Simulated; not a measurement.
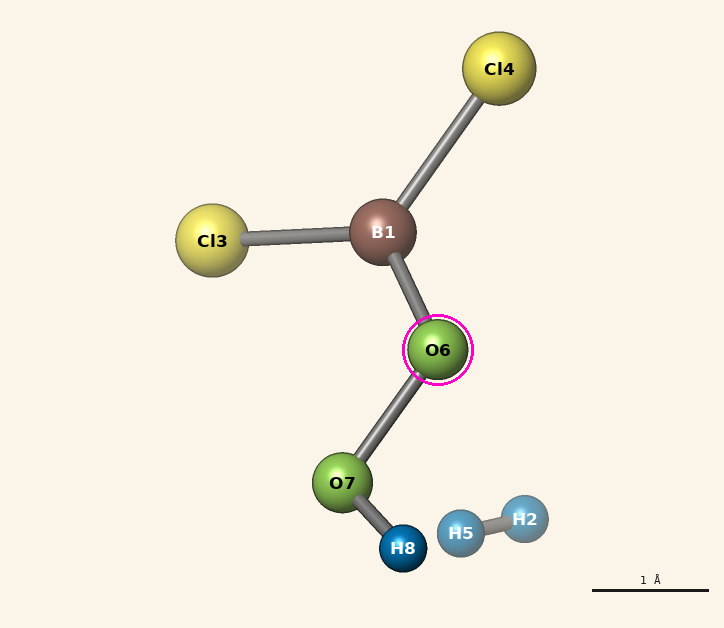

Orthographic view. Atoms fade into the background with distance from the viewer. The geometry was computed by an optimisation with PBE0-D4/def2-TZVP. No frequency run is at hand to confirm it as a minimum.

Question: Name the neighbours of the circled atom.

Answer: The circled atom is O6; it is bonded to B1, O7.

Question: Which atom is farthest from the viewer?

Answer: H2, 2.0 Å behind the mean position.

Question: Which atom is nearest the viewer?

Answer: H8, 1.6 Å in front of the mean position.

The PBE0-D4/def2-TZVP run behind this (8 atoms in its input) took 3.7 min of wall time on 4 threads (processor not recorded). The program was a development build.
